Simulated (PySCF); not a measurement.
C4H7F2O2S (doublet)

The calculation's input:

```
{"job": {"kind": "epr", "basis": "pcH-1"}, "charge": 0, "multiplicity": 2}
C     -0.757440    -0.527791     2.206176
C     -1.110611    -0.460123     0.938035
O     -1.013359     0.725726     0.238141
C     -1.437293     0.740441    -1.039091
F     -2.651017     1.340976    -1.140339
F     -0.598784     1.512503    -1.761903
S      1.845494    -0.875784    -1.725552
C      2.289996     0.245766    -0.355711
O      0.499958    -1.399387    -1.401289
H     -0.401342     0.338509     2.733285
H     -0.826986    -1.453205     2.744188
H     -1.466391    -1.307179     0.366753
H     -1.505021    -0.250717    -1.519683
H      1.606638     1.089664    -0.349732
H      3.306089     0.580332    -0.529699
H      2.212471    -0.290784     0.585011
```

Command:

```sh
OMP_NUM_THREADS=1 python probes_run.py task.json out
```

Geometry: GFN2-xTB; at this geometry the atoms fall into two loosely joined parts.

The calculation used UKS B3LYP, pcH-1 on C F H O S, non-relativistic, mean-field spin-orbit, GIAO (PySCF).

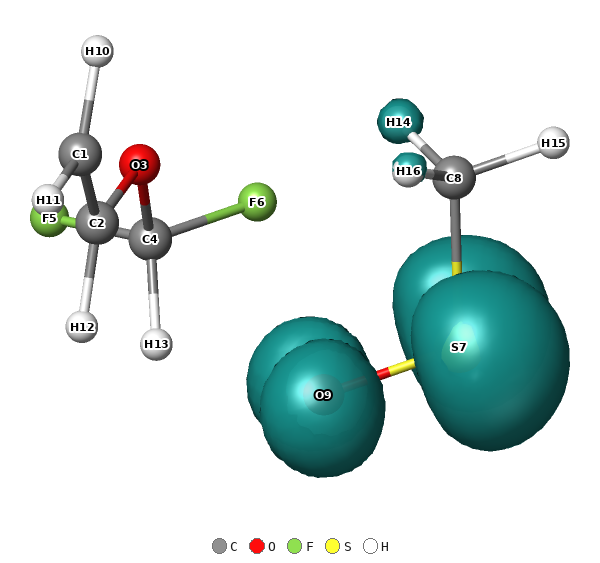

Figure 1. Isosurface of the spin density at +0.03 e/Å³ (teal), seen from one side.

Question: Where is the unpaired spin?

Answer: The unpaired spin (1 electron) lies mostly on S7 (about 0.5) and O9 (about 0.4), in electrons by Hirshfeld's partition.

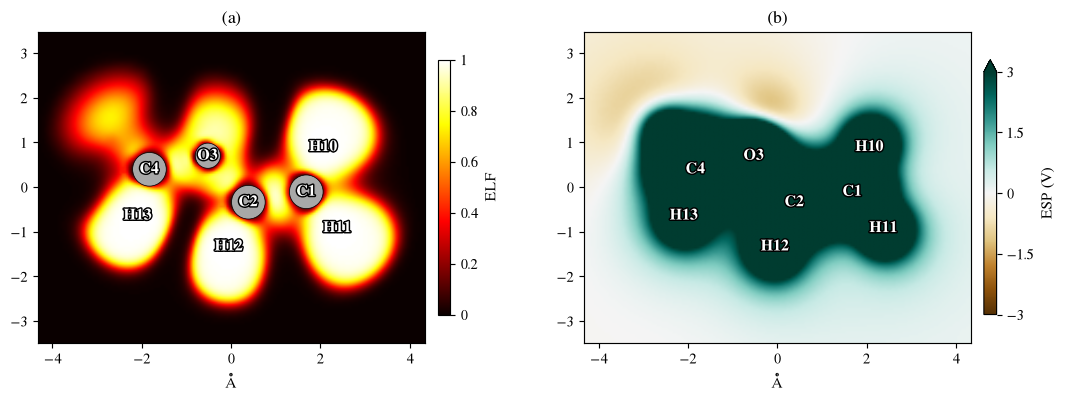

Figure 2. (a) electron localisation function; (b) electrostatic potential on the plane of atoms O3, C2 and H12. Grey discs cover the atomic cores in the ELF map.

Question: What do the fields say about this system?

Answer: The plane passes through C, O and H nuclei. C–C (1.32 Å): the ELF peaks at about 0.95 between the atoms; a multiple bond. C–O (1.35 Å): the ELF peaks at about 0.90 between the atoms: a polar covalent bond. C–H (1.07 Å): the ELF climbs to about 1 towards the hydrogen, as it does in any bond to H: an ordinary covalent bond to hydrogen. The ELF also peaks beside O3, away from the bonds: non-bonding electrons, paired or unpaired. In this plane, outside the dense part of the molecule, the potential is most negative (−1.1 V) near O3.

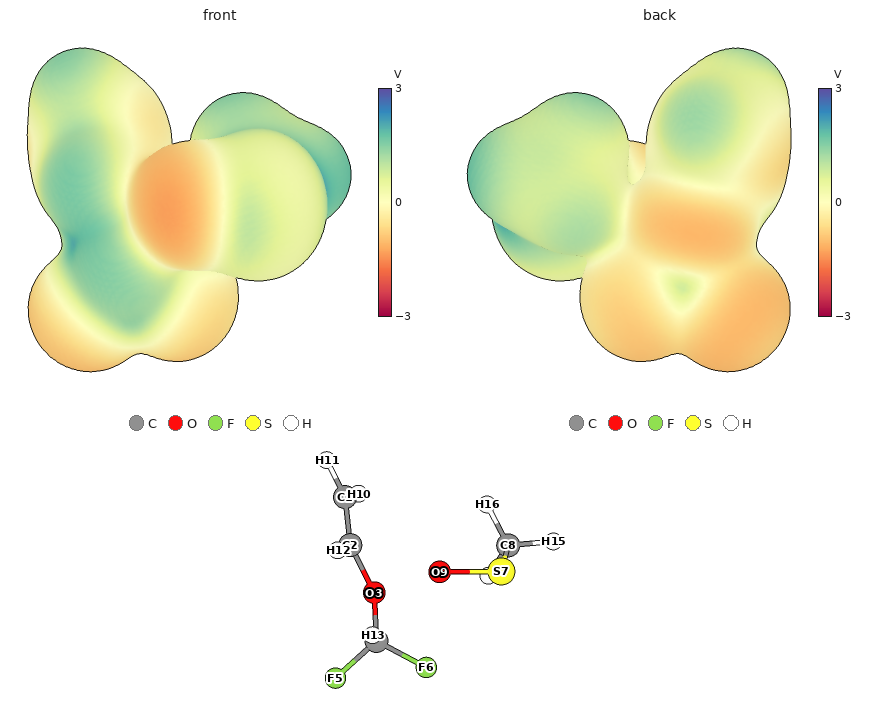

Figure 3. The electrostatic potential painted on the density surface at 0.004 e/bohr³, seen from the front and from behind; red is negative and blue positive. The bare structure is drawn below in the same view.

Question: Which sites attract a positive test charge, and which a negative one?

Answer: A positive charge is drawn to the negative regions and a negative charge to the positive ones. The most negative region (about −1.3 V) lies over O9, the most positive (about +2.1 V) over S7. O9 is a likely acceptor of a hydrogen bond.

Run time: the PySCF run behind this (16 atoms in its input) needed 2.3 min of wall time on one thread of Arm Neoverse V2, with a peak memory of 1.1 GiB. The host was shared with other jobs.
